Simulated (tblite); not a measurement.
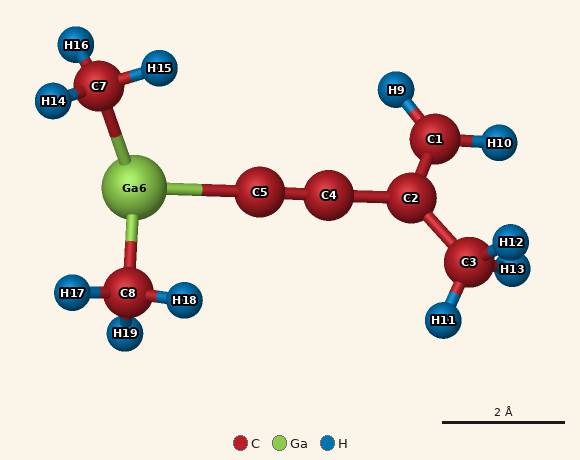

Starting structure of C7H11Ga. A ball-and-stick model, seen at a tilt.

All numbers below come from GFN2-xTB geometry optimisation, gas phase (tblite).

```xyz
19

C    -3.2218   -0.8729   -0.6023
C    -2.4832   -0.0714    0.1358
C    -3.1095    0.6890    1.2263
C    -1.0693   -0.0042   -0.1521
C     0.1108    0.0324   -0.3958
Ga    2.2234    0.1422   -0.8869
C     3.3418   -1.6225   -0.7382
C     2.6942    1.6212    0.2067
H    -2.8269   -1.4701   -1.4113
H    -4.3070   -0.9030   -0.3569
H    -2.6098    1.6064    1.5250
H    -3.2389    0.0664    2.1554
H    -4.1772    0.8830    0.8854
H     4.3828   -1.4464   -0.4127
H     2.7227   -2.1673    0.0161
H     3.2703   -2.0307   -1.7467
H     3.7957    1.6304    0.2453
H     2.2225    1.4496    1.1873
H     2.2696    2.4773   -0.3404
```

Q: Predict the outcome.

A: The energy falls by 30.0 kcal/mol in 112 geometry steps. The largest move after the best rigid fit is that of H18, 0.77 Å. Largest moves by element: H 0.77 Å, Ga 0.73 Å, C 0.34 Å. Some distances before and after: C5–Ga6 2.172 → 1.973 Å, Ga6–C8 1.899 → 2.035 Å, Ga6–C7 2.095 → 2.035 Å, C3–H13 1.137 → 1.088 Å. Bond angles that change, for instance: C5–Ga6–C8 98.6° → 116.1°, Ga6–C7–H15 99.4° → 111.2°, Ga6–C7–H16 102.4° → 111.0°. Among other motions, groups turn about C2–C3 by about 35°.

Step by step:

| step | E − E(0), kcal/mol |
| --- | --- |
| 0 | 0.00 |
| 1 | -5.70 |
| 2 | -10.78 |
| 3 | -14.63 |
| 4 | -18.31 |
| 5 | -19.69 |
| 6 | -21.39 |
| 7 | -22.41 |
| 8 | -23.51 |
| 9 | -24.09 |
| 10 | -24.77 |
| 15 | -26.43 |
| 21 | -28.14 |
| 26 | -28.76 |
| 31 | -29.10 |
| 37 | -29.41 |
| 42 | -29.50 |
| 48 | -29.57 |
| 53 | -29.64 |
| 58 | -29.68 |
| 64 | -29.75 |
| 69 | -29.81 |
| 74 | -29.87 |
| 80 | -29.90 |
| 85 | -29.91 |
| 91 | -29.91 |
| 96 | -29.92 |
| 101 | -29.95 |
| 107 | -29.97 |
| 112 | -29.97 |

The structure at the end:

```xyz
19

C    -3.2802   -0.9144   -0.7555
C    -2.5390   -0.1934    0.0830
C    -3.1154    0.6385    1.1915
C    -1.1241   -0.1623   -0.0248
C     0.0901   -0.1175   -0.0932
Ga    2.0573    0.0012   -0.1887
C     3.0815   -1.6659   -0.7464
C     2.8698    1.8047    0.2914
H    -2.8368   -1.4998   -1.5430
H    -4.3545   -0.9358   -0.6782
H    -2.8489    1.6858    1.0490
H    -2.7059    0.3201    2.1500
H    -4.1988    0.5469    1.2179
H     4.1591   -1.5116   -0.6384
H     2.7929   -2.5282   -0.1391
H     2.8771   -1.9201   -1.7901
H     3.9561    1.7930    0.1656
H     2.6494    2.0702    1.3290
H     2.4604    2.5980   -0.3400
```

The end point in the same view:

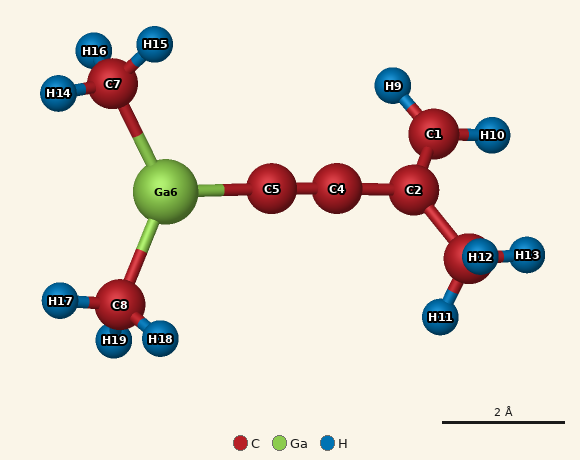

The GFN2-xTB geometry optimisation behind this (19 atoms in its input) needed 0.71 s on one thread of Arm Neoverse V2, with a peak memory of 0.18 GiB. The host was shared, so the time is rough.
